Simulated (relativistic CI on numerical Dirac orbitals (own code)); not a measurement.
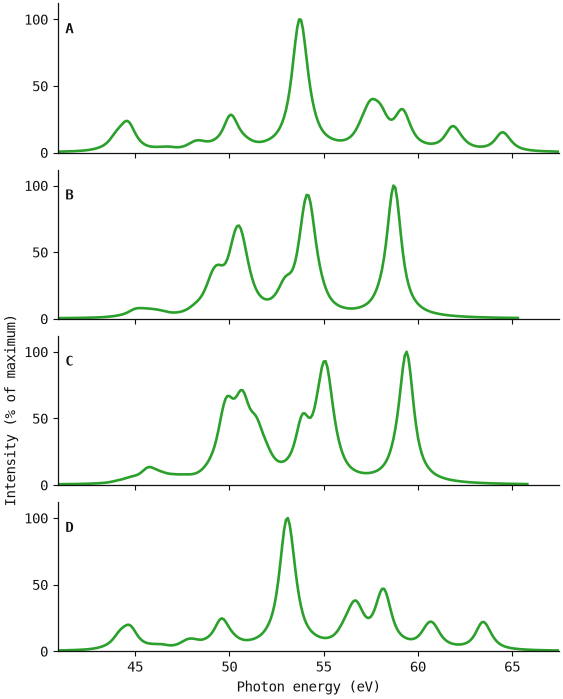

M₂,₃ X-ray absorption of Cr³⁺ (chromium, Z = 24), [Ar] 3d³, in 4 environments. Multiplet model: relativistic Dirac–Coulomb–Breit theory, one configuration a step, Slater integrals scaled by 0.7, 300 K, Voigt broadening (Lorentzian 0.8 eV, Gaussian 0.3 eV full widths), computed with a radial Dirac CI code.

(1) a field of Oh symmetry with 10Dq = 40,400 cm⁻¹
(2) a field of Oh symmetry with 10Dq = 9,300 cm⁻¹
(3) a field of Oh symmetry with 10Dq = 4,100 cm⁻¹
(4) a field of Oh symmetry with 10Dq = 35,250 cm⁻¹

Which panel belongs to which field?

A is (1), maxima at 44.6 eV (24), 48.4 eV (9), 50.1 eV (28), 53.7 eV (100), 57.6 eV (40), 59.1 eV (33), 61.9 eV (20) and 64.5 eV (15); B is (3), maxima at 45.3 eV (8), 50.5 eV (70), 54.1 eV (93) and 58.7 eV (100); C is (2), maxima at 45.8 eV (14), 49.9 eV (67), 50.6 eV (71), 54.0 eV (54), 55.1 eV (93) and 59.4 eV (100); D is (4), maxima at 44.6 eV (20), 48.0 eV (10), 49.6 eV (25), 53.1 eV (100), 56.7 eV (38), 58.2 eV (47), 60.7 eV (22) and 63.5 eV (22) (heights in % of each maximum). The ground-state spin is S = 1.50 in all.

Caveat: free-ion energies, so absolute edge positions are off by a few eV from solids; core and valence shell share one n, so the strongest features autoionise and are far broader and can lie several eV off in experiment.
